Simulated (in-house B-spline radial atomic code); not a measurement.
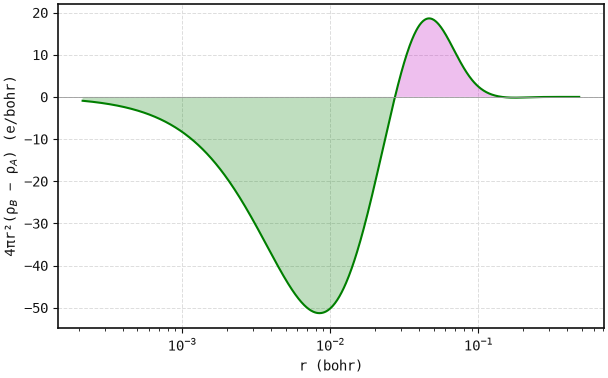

Pu⁸²⁺ (Z = 94, 12 electrons) was computed in two configurations: 1s1 2s2 2p6 3s2 3p1 (open shells shared over both j by 2j + 1); [He] 2s1 2p6 3s2 3p1 (open shells shared over both j by 2j + 1). Method: Dirac-Hartree-Fock, average of configuration, Fermi nucleus, basis-set limit; computed with an in-house B-spline radial code.

The plot shows the radial density of run B less that of run A; on the logarithmic r axis, areas aren't charges.

Question: Assign A and B and describe the change of the density.

Answer: A is [He] 2s1 2p6 3s2 3p1 (open shells shared over both j by 2j + 1); B is 1s1 2s2 2p6 3s2 3p1 (open shells shared over both j by 2j + 1). B holds 0.82 electrons more than A where the difference is positive (most at r = 0.046 bohr) and 0.82 electrons fewer where it is negative (most at r = 0.0085 bohr), with no net change. The energy of B less that of A is 99.80 keV.

Time and hardware: of two timed runs behind this, the shorter needed 0.27 s of wall time and the longer 0.31 s, on one thread (processor not recorded).
